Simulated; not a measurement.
# What BP (model cell, started as NiAs type) distorts into, part 2 of 3

Wanted: the energy along a soft mode of BP (model cell, started as NiAs type) and the structure at the end.

DFT PBE, scalar-relativistic, plane waves, PAW; PAW set soft_1.

So far, highest frequency on the path or at a solved wavevector (cm⁻¹): step 2 (the dispersion) 489. Also lowest frequency on the path (cm⁻¹): step 2 -441.

The structure was built from a prototype and need not be the compound's stable phase.

### Step 5. Energy along the mode, all amplitudes (two of the runs are shown above)

An imaginary frequency means negative curvature, so the energy should fall and then rise again as anharmonic terms take over.

This step gave:

```
depth at the lowest point sampled  : 309.4 meV/atom
largest atomic shift at that point : 0.6 Å
```

Table of energy from the parent by largest atomic shift:

```
largest atomic shift (Å)  energy from the parent (meV/atom)
                   0.000                                  0
                   0.040                              -4.14
                   0.080                              -15.7
                   0.140                              -45.3
                   0.220                               -103
                   0.320                               -190
                   0.450                               -280
                   0.600                               -309
```

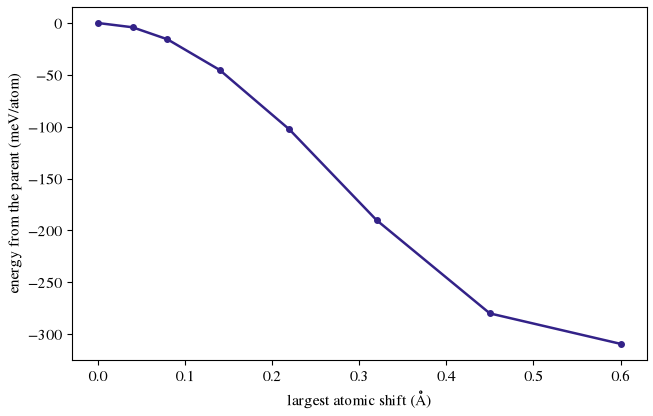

Energy from the parent, plotted against largest atomic shift.

Displacement at unit largest shift by atom:

```
atom  x (Å)  y (Å)  z (Å)  size
  B1   0.00   0.00  -1.00  1.00
  B2   0.00   0.00  -1.00  1.00
  P3   0.00   0.00   0.35  0.35
  P4   0.00   0.00   0.35  0.35
```

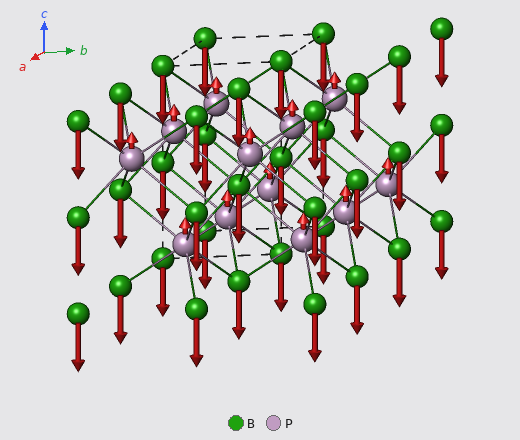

Displacement at unit largest shift as arrows, the longest 1 Å. Bonds to atoms that aren't drawn are left out. 3×2×1 cells are drawn. Some periodic images of atoms are drawn too.

The lowest of the steps tried is the last one, at 0.6 Å, 309 meV/atom below the parent; the bottom of the well need not coincide with a step.

### Step 6. Relaxation from the frozen mode

Starting from the lowest point found, all atoms and the cell are let go, so that strain and other modes of the same symmetry can join in.

Input file input.yaml:

```yaml
crystal:
  lattice:
    - [3.066222355, 0.0, 0.0]
    - [-1.5331111775, 2.6554264531, 0.0]
    - [0.0, 0.0, 5.077006975]
  atoms:
    - { symbol: B, position: [0.0, 0.0, -0.1181798652] }
    - { symbol: B, position: [0.0, 0.0, 0.3818201348] }
    - { symbol: P, position: [0.3333333333, 0.6666666667, 0.2912453722] }
    - { symbol: P, position: [0.6666666667, 0.3333333333, 0.7912453722] }
kpoints:
  mp_grid: { grid: [15, 15, 8] }
hamiltonian:
  xc: pbe
  pseudopotentials: { kind: paw, paw: { folder: soft_1 } }
scf:
  occupations: { method: methfessel_paxton, width: 0.2 }
output:
  forces: true
  stress: true
  eigenvalues: true
relax:
  adjacent_minimum: "off"
  f_tol: 0.002
  max_steps: 120
  cell: { stress_tol: 0.03 }
```

Run with:

```bash
$ dft run input.yaml --threads 4 --pin off --max-ram 10240MiB --backend cpu --events-out ev --progress --plain --runs-dir out
```

Numbers of over 12 decimals in the logs are rounded to 6 here.

The log of the run:

```text
[...]
Crystal: 4 atoms, lattice volume = 41.338 Å³
Basis set: ecut = 420 eV, 785 PW (Γ), exchange–correlation on 48×48×72 points (8 copies of the dense FFT grid, shifted against one another)
Bands: 12, of which v1, the nominal top of the filled ones, is band 8 counted from 1 (7 counted from 0)
Symmetry: 12 space group operations
[...]
k-points: 135 of 1800 (time reversal used)
[...]
SCF iter   1: F=—  HF=-1822.869541 eV  |F-HF|=—  |Δ(HF+E_count)|=         —  Δρ=1.01e-1  dr2=4.34e0  ethr=3.10e-3  ⟨swp⟩=5.9  Hψ=11397  notcnv=0
[...]
SCF iter   7: F=-1821.371209 eV  HF=-1821.371209 eV  |F-HF|=2.52e-9  |Δ(HF+E_count)|=   2.68e-8  S|Δr|=    0.00e0  Δρ=3.23e-6  dr2=4.76e-9  ethr=3.67e-10  ⟨swp⟩=2.9  Hψ=6239  notcnv=0
SCF 1 converged in 7 iterations: F = -1821.371209 eV  dr2 = 4.76e-9
[...]
relax step   1: F+E_penalty+E_count = -1821.37120916 eV  Δ(F+E_penalty+E_count) = +0.000e0 eV  max|allowed force component| = 4.443e-2 eV/Å  Δτ_max = 0.0000 Å  P = +31.521 GPa  Ω = 41.338 Å³  (7 SCF iters, dr2 threshold 1.00e-7 eV, accepted)
Crystal: 4 atoms, lattice volume = 45.143 Å³
Basis set: ecut = 420 eV, 881 PW (Γ), exchange–correlation on 48×48×72 points (8 copies of the dense FFT grid, shifted against one another)
[...]
SCF iter   5: F=-1821.946910 eV  HF=-1821.946910 eV  |F-HF|=1.98e-8  |Δ(HF+E_count)|=   2.67e-6  S|Δr|=    0.00e0  Δρ=1.17e-5  dr2=2.67e-8  ethr=2.50e-9  ⟨swp⟩=8.6  Hψ=10644  notcnv=0
SCF 2 converged in 5 iterations: F = -1821.946910 eV  dr2 = 2.67e-8
[...]
relax step   2: F+E_penalty+E_count = -1821.94691049 eV  Δ(F+E_penalty+E_count) = -5.757e-1 eV  max|allowed force component| = 3.183e-1 eV/Å  Δτ_max = 0.0280 Å  P = +16.892 GPa  Ω = 45.143 Å³  energy of the carried Pulay correction = -1.813e-3 eV  (5 SCF iters, dr2 threshold 4.00e-7 eV, accepted)
Crystal: 4 atoms, lattice volume = 49.428 Å³
Basis set: ecut = 420 eV, 991 PW (Γ), exchange–correlation on 48×48×72 points (8 copies of the dense FFT grid, shifted against one another)
[...]
SCF iter   5: F=-1822.379013 eV  HF=-1822.379013 eV  |F-HF|=1.33e-8  |Δ(HF+E_count)|=   4.60e-6  S|Δr|=    0.00e0  Δρ=1.30e-5  dr2=4.57e-8  ethr=2.50e-9  ⟨swp⟩=9.3  Hψ=10958  notcnv=0
SCF 3 converged in 5 iterations: F = -1822.379013 eV  dr2 = 4.57e-8
[...]
relax step   3: F+E_penalty+E_count = -1822.37901297 eV  Δ(F+E_penalty+E_count) = -4.321e-1 eV  max|allowed force component| = 4.863e-1 eV/Å  Δτ_max = 0.0507 Å  P = +5.884 GPa  Ω = 49.428 Å³  energy of the carried Pulay correction = -3.673e-3 eV  (5 SCF iters, dr2 threshold 4.00e-7 eV, accepted)
[... from here on, the SCF cycles and remarks between the steps are left out ...]
relax step   4: F+E_penalty+E_count = -1822.65765605 eV  Δ(F+E_penalty+E_count) = -2.786e-1 eV  max|allowed force component| = 4.350e-1 eV/Å  Δτ_max = 0.0477 Å  P = +1.837 GPa  Ω = 52.523 Å³  energy of the carried Pulay correction = -4.913e-3 eV  (5 SCF iters, dr2 threshold 4.00e-7 eV, accepted)
relax step   5: F+E_penalty+E_count = -1822.89368159 eV  Δ(F+E_penalty+E_count) = -2.360e-1 eV  max|allowed force component| = 2.696e-1 eV/Å  Δτ_max = 0.0481 Å  P = +0.936 GPa  Ω = 54.850 Å³  energy of the carried Pulay correction = -5.793e-3 eV  (5 SCF iters, dr2 threshold 4.00e-7 eV, accepted)
relax step   6: F+E_penalty+E_count = -1823.04956311 eV  Δ(F+E_penalty+E_count) = -1.559e-1 eV  max|allowed force component| = 9.045e-2 eV/Å  Δτ_max = 0.0377 Å  P = +1.533 GPa  Ω = 56.632 Å³  energy of the carried Pulay correction = -6.440e-3 eV  (5 SCF iters, dr2 threshold 4.00e-7 eV, accepted)
relax step   7: F+E_penalty+E_count = -1823.12000950 eV  Δ(F+E_penalty+E_count) = -7.045e-2 eV  max|allowed force component| = 4.150e-2 eV/Å  Δτ_max = 0.0102 Å  P = +0.877 GPa  Ω = 58.745 Å³  energy of the carried Pulay correction = -7.177e-3 eV  (5 SCF iters, dr2 threshold 4.00e-7 eV, accepted)
relax step   8: F+E_penalty+E_count = -1823.14392097 eV  Δ(F+E_penalty+E_count) = -2.391e-2 eV  max|allowed force component| = 5.893e-3 eV/Å  Δτ_max = 0.0065 Å  P = +0.027 GPa  Ω = 60.971 Å³  energy of the carried Pulay correction = -7.922e-3 eV  (5 SCF iters, dr2 threshold 4.00e-7 eV, accepted)
relax step   9: F+E_penalty+E_count = -1823.14420396 eV  Δ(F+E_penalty+E_count) = -2.830e-4 eV  max|allowed force component| = 5.156e-4 eV/Å  Δτ_max = 0.0011 Å  P = -0.008 GPa  Ω = 61.268 Å³  energy of the carried Pulay correction = -8.019e-3 eV  (4 SCF iters, dr2 threshold 3.07e-7 eV, accepted)
relax step  10: F+E_penalty+E_count = -1823.27634839 eV  Δ(F+E_penalty+E_count) = -1.321e-1 eV  max|allowed force component| = 4.802e-4 eV/Å  Δτ_max = 0.0000 Å  P = +1.553 GPa  Ω = 61.268 Å³  stress off target by 3.54e0 GPa  SCF on the basis re-selected at this cell (its energy is not comparable with the rows above)  (7 SCF iters)
relax step  11: F+E_penalty+E_count = -1823.31668801 eV  Δ(F+E_penalty+E_count) = -4.034e-2 eV  max|allowed force component| = 3.878e-4 eV/Å  Δτ_max = 0.0001 Å  P = +0.968 GPa  Ω = 63.597 Å³  energy of the carried Pulay correction = -8.354e-4 eV  (5 SCF iters, dr2 threshold 4.00e-7 eV, accepted)
relax step  12: F+E_penalty+E_count = -1823.34155348 eV  Δ(F+E_penalty+E_count) = -2.487e-2 eV  max|allowed force component| = 1.065e-4 eV/Å  Δτ_max = 0.0001 Å  P = +0.514 GPa  Ω = 65.878 Å³  energy of the carried Pulay correction = -1.966e-3 eV  (5 SCF iters, dr2 threshold 4.00e-7 eV, accepted)
relax step  13: F+E_penalty+E_count = -1823.35565936 eV  Δ(F+E_penalty+E_count) = -1.411e-2 eV  max|allowed force component| = 2.300e-4 eV/Å  Δτ_max = 0.0000 Å  P = +0.252 GPa  Ω = 68.116 Å³  energy of the carried Pulay correction = -3.442e-3 eV  (5 SCF iters, dr2 threshold 4.00e-7 eV, accepted)
relax step  14: F+E_penalty+E_count = -1823.36149237 eV  Δ(F+E_penalty+E_count) = -5.833e-3 eV  max|allowed force component| = 2.555e-5 eV/Å  Δτ_max = 0.0000 Å  P = +0.059 GPa  Ω = 70.386 Å³  energy of the carried Pulay correction = -5.019e-3 eV  (5 SCF iters, dr2 threshold 4.00e-7 eV, accepted)
relax step  15: F+E_penalty+E_count = -1823.36171521 eV  Δ(F+E_penalty+E_count) = -2.228e-4 eV  max|allowed force component| = 7.197e-5 eV/Å  Δτ_max = 0.0000 Å  P = +0.002 GPa  Ω = 71.401 Å³  energy of the carried Pulay correction = -5.694e-3 eV  (4 SCF iters, dr2 threshold 1.59e-7 eV, accepted)
relax step  16: F+E_penalty+E_count = -1823.36164122 eV  Δ(F+E_penalty+E_count) = +7.399e-5 eV  max|allowed force component| = 1.751e-5 eV/Å  Δτ_max = 0.0000 Å  P = -0.001 GPa  Ω = 71.535 Å³  energy of the carried Pulay correction = -5.782e-3 eV  (6 SCF iters, accepted)
relax step  17: F+E_penalty+E_count = -1823.37585780 eV  Δ(F+E_penalty+E_count) = -1.422e-2 eV  max|allowed force component| = 1.688e-5 eV/Å  Δτ_max = 0.0000 Å  P = +0.151 GPa  Ω = 71.535 Å³  stress off target by 4.32e-1 GPa  SCF on the basis re-selected at this cell (its energy is not comparable with the rows above)  (6 SCF iters)
relax step  18: F+E_penalty+E_count = -1823.37941583 eV  Δ(F+E_penalty+E_count) = -3.558e-3 eV  max|allowed force component| = 1.677e-4 eV/Å  Δτ_max = 0.0000 Å  P = +0.128 GPa  Ω = 73.599 Å³  energy of the carried Pulay correction = -6.496e-4 eV  (4 SCF iters, dr2 threshold 4.00e-7 eV, accepted)
relax step  19: F+E_penalty+E_count = -1823.38052788 eV  Δ(F+E_penalty+E_count) = -1.112e-3 eV  max|allowed force component| = 8.961e-5 eV/Å  Δτ_max = 0.0000 Å  P = +0.067 GPa  Ω = 75.820 Å³  energy of the carried Pulay correction = -1.549e-3 eV  (5 SCF iters, dr2 threshold 1.29e-7 eV, accepted)
relax step  20: F+E_penalty+E_count = -1823.38046258 eV  Δ(F+E_penalty+E_count) = +6.529e-5 eV  max|allowed force component| = 4.101e-6 eV/Å  Δτ_max = 0.0000 Å  P = +0.012 GPa  Ω = 76.325 Å³  energy of the carried Pulay correction = -1.787e-3 eV  (5 SCF iters, dr2 threshold 1.24e-8 eV, accepted)
relax step  21: F+E_penalty+E_count = -1823.38021485 eV  Δ(F+E_penalty+E_count) = +2.477e-4 eV  max|allowed force component| = 3.116e-5 eV/Å  Δτ_max = 0.0000 Å  P = -0.020 GPa  Ω = 77.002 Å³  energy of the carried Pulay correction = -2.127e-3 eV  (5 SCF iters, dr2 threshold 4.35e-9 eV, accepted)
relax step  22: F+E_penalty+E_count = -1823.38019014 eV  Δ(F+E_penalty+E_count) = +2.471e-5 eV  max|allowed force component| = 5.530e-6 eV/Å  Δτ_max = 0.0000 Å  P = -0.008 GPa  Ω = 77.053 Å³  energy of the carried Pulay correction = -2.153e-3 eV  (4 SCF iters, dr2 threshold 2.62e-9 eV, accepted)
relax step  23: F+E_penalty+E_count = -1823.38318505 eV  Δ(F+E_penalty+E_count) = -2.995e-3 eV  max|allowed force component| = 1.155e-5 eV/Å  Δτ_max = 0.0000 Å  P = +0.000 GPa  Ω = 77.053 Å³  stress off target by 6.41e-2 GPa  SCF on the basis re-selected at this cell (its energy is not comparable with the rows above)  (6 SCF iters)
relax step  24: F+E_penalty+E_count = -1823.38338894 eV  Δ(F+E_penalty+E_count) = -2.039e-4 eV  max|allowed force component| = 1.990e-5 eV/Å  Δτ_max = 0.0000 Å  P = +0.024 GPa  Ω = 78.129 Å³  energy of the carried Pulay correction = -2.848e-4 eV  (6 SCF iters, dr2 threshold 1.03e-8 eV, accepted)
relax step  25: F+E_penalty+E_count = -1823.38324475 eV  Δ(F+E_penalty+E_count) = +1.442e-4 eV  max|allowed force component| = 6.416e-6 eV/Å  Δτ_max = 0.0000 Å  P = +0.003 GPa  Ω = 78.826 Å³  energy of the carried Pulay correction = -4.895e-4 eV  (7 SCF iters, accepted)
relax step  26: F+E_penalty+E_count = -1823.38321246 eV  Δ(F+E_penalty+E_count) = +3.230e-5 eV  max|allowed force component| = 1.009e-6 eV/Å  Δτ_max = 0.0000 Å  P = +0.000 GPa  Ω = 78.935 Å³  energy of the carried Pulay correction = -5.230e-4 eV  (6 SCF iters, accepted)
[...]
SCF iter   5: F=-1823.383793 eV  HF=-1823.383793 eV  |F-HF|=8.19e-12  |Δ(HF+E_count)|=  1.91e-10  S|Δr|=    0.00e0  Δρ=1.19e-7  dr2=4.89e-12  ethr=1.00e-12  ⟨swp⟩=9.0  Hψ=10073  notcnv=0
SCF 27 converged in 5 iterations: F = -1823.383793 eV  dr2 = 4.89e-12
relax step  27: F+E_penalty+E_count = -1823.38379307 eV  Δ(F+E_penalty+E_count) = -5.806e-4 eV  max|allowed force component| = 2.055e-6 eV/Å  Δτ_max = 0.0000 Å  P = +0.000 GPa  Ω = 78.935 Å³  stress off target by 1.09e-2 GPa  SCF on the basis re-selected at this cell (its energy is not comparable with the rows above)  (5 SCF iters)
[...]
SCF converged after 5 iterations
[...]
Free energy (F): -1823.383793 eV
[...]
Internal energy: -1823.384110 eV  (E = F + TS)
E sigma→0 (E₀):  -1823.383872 eV
Entropy (-TS):   0.000317 eV (0.079 meV/atom)
Fermi energy:    3.584961 eV
Step filling:    the computed levels leave a gap of 0.5864 eV = 2.9 smearing widths at the electron count; against every level under it full and every level over it empty, smearing changes F+E_penalty+E_count by +0.063 meV and its σ→0 estimate by -0.016 meV
[...]
--- Stress (GPa, compression-positive) ---
       -0.005034      -0.000000      -0.000000
        0.000000      -0.005034       0.000000
       -0.000000       0.000000       0.010901
  P = ⅓ Tr σ = 0.0003 GPa (0.003 kbar)
--- Band table (eV; the first three rows and the last of 135) ---
  k-point 0: bands = [... 4 lower, 1.5534, 1.5534, 1.5633, 1.5633, 6.5530, 7.8483, 7.8483, 7.8886]
  k-point 1: bands = [... 4 lower, 1.5538, 1.5538, 1.5629, 1.5629, 6.6604, 7.8498, 7.8498, 7.8871]
  k-point 2: bands = [... 4 lower, 1.5549, 1.5549, 1.5619, 1.5619, 6.9687, 7.8542, 7.8542, 7.8826]
  k-point 134: bands = [... 4 lower, -3.0389, -3.0389, 3.2110, 3.2110, 4.1037, 4.1037, 9.2510, 9.2510]
--- Relaxed structure (23 steps of the walk, 23 accepted, 4 SCFs on fresh bases) ---
  F+E_penalty+E_count = -1823.38379307 eV   max|allowed force component| = 2.055e-6 eV/Å   (the final SCF, on the basis selected at the relaxed cell)
  cell:  # Å, volume = 78.9353 Å³
    - [3.214042, 0, 0]
    - [-1.607021, 2.783442, 0]
    - [0, 0, 8.823437]
  atoms:
    - { symbol: B, position: [0, 0, -0.163467] }
    - { symbol: B, position: [0, 0, 0.336533] }
    - { symbol: P, position: [0.333333, 0.666667, 0.336533] }
    - { symbol: P, position: [0.666667, 0.333333, 0.836533] }
```

Elapsed: 81 s, on 4 threads of Arm Neoverse V1, shared host; peak memory 0.51 GiB; 5.3 min of CPU time.

Relaxation path (22 of 27):

```
step  energy less that of the first step (eV)  largest force component (eV/Å)  pressure (GPa)  volume (Å³)
   1                                   0.0000                          0.0444           31.52        41.34
   2                                  -0.5757                          0.3183           16.89        45.14
   3                                  -1.0078                          0.4863            5.88        49.43
   5                                  -1.5225                          0.2696            0.94        54.85
   6                                  -1.6784                          0.0905            1.53        56.63
   7                                  -1.7488                          0.0415            0.88        58.74
   8                                  -1.7727                          0.0059            0.03        60.97
 10*                                  -1.9051                          0.0005            1.55        61.27
  11                                  -1.9455                          0.0004            0.97        63.60
  12                                  -1.9703                          0.0001            0.51        65.88
  13                                  -1.9845                          0.0002            0.25        68.12
  15                                  -1.9905                          0.0001            0.00        71.40
  16                                  -1.9904                          0.0000            0.00        71.53
 17*                                  -2.0046                          0.0000            0.15        71.53
  18                                  -2.0082                          0.0002            0.13        73.60
  20                                  -2.0093                          0.0000            0.01        76.32
  21                                  -2.0090                          0.0000           -0.02        77.00
  22                                  -2.0090                          0.0000           -0.01        77.05
 23*                                  -2.0120                          0.0000            0.00        77.05
  25                                  -2.0120                          0.0000            0.00        78.83
  26                                  -2.0120                          0.0000            0.00        78.94
 27*                                  -2.0126                          0.0000            0.00        78.94
```

Relaxation steps marked * repeat the geometry before them on a plane-wave basis chosen anew for their cell, so energy and pressure can jump there. Other such steps can lie between the rows shown.

The run keeps the 12 symmetry operations that it works with, so distortions that break them were not tested.

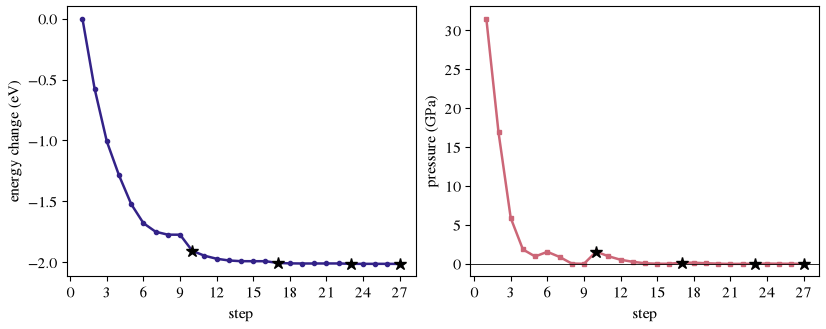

Energy and pressure along the relaxation. Stars mark steps on a basis chosen anew.

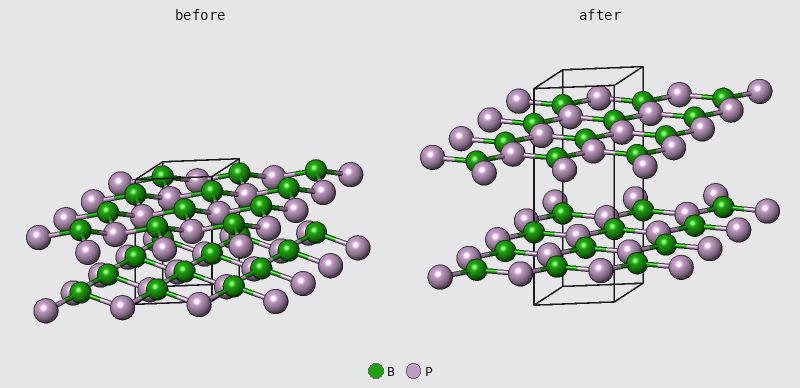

Before and after, at one scale.

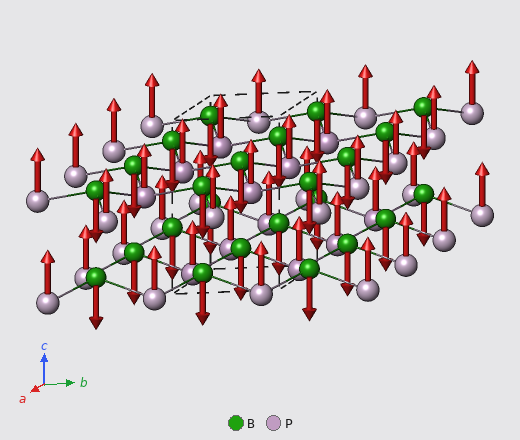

Displacements in the relaxation, exaggerated, measured against the changing cell; the longest in the cell stands for 0.40 Å. 3×2×1 cells are drawn. Some periodic images of atoms are drawn too.

```
     cell as run  before  after   change
           a (Å)   3.066  3.214   +4.8 %
           b (Å)   3.066  3.214   +4.8 %
           c (Å)   5.077  8.823  +73.8 %
volume (Å³/atom)   10.33  19.73  +91.0 %
```

The atoms that moved most (Å, as changes of fractional coordinates times the final cell):

```
atom     dx     dy      dz  length
  B1  0.000  0.000  -0.400   0.400
  P3  0.000  0.000   0.400   0.400
  P4  0.000  0.000   0.400   0.400
  B2  0.000  0.000  -0.400   0.400
```

Final coordinates:

```cif
data_structure
_symmetry_space_group_name_H-M 'P 1'
_symmetry_Int_Tables_number 1
_cell_length_a 3.2140
_cell_length_b 3.2140
_cell_length_c 8.8234
_cell_angle_alpha 90.000
_cell_angle_beta 90.000
_cell_angle_gamma 120.000
_cell_volume 78.94
loop_
_atom_site_label
_atom_site_type_symbol
_atom_site_fract_x
_atom_site_fract_y
_atom_site_fract_z
_atom_site_occupancy
B1 B 0.00000 0.00000 0.83653 1
B2 B 0.00000 0.00000 0.33653 1
P3 P 0.33333 0.66667 0.33653 1
P4 P 0.66667 0.33333 0.83653 1
```

Numbers from this step:

| Item | Value |
| --- | --- |
| pressure | 2.78e-4 GPa |
| volume per atom | 19.73 Å³ |
| gap on the k-mesh | 0.5864 eV |

The distorted start has space group P6_3mc; the relaxation ends in P6_3/mmc.

(Part 2 of 3 ends here.)

[Logs are printed without paths, hosts, clocks, repeated set-up lines and the standing remarks that a program may print on its own settings, such as how far it seeks lower states.]

[Hosts, paths, dates, database ids (printed as entryN), source tags and the programs' standing remarks are cut or masked in the printed files.]
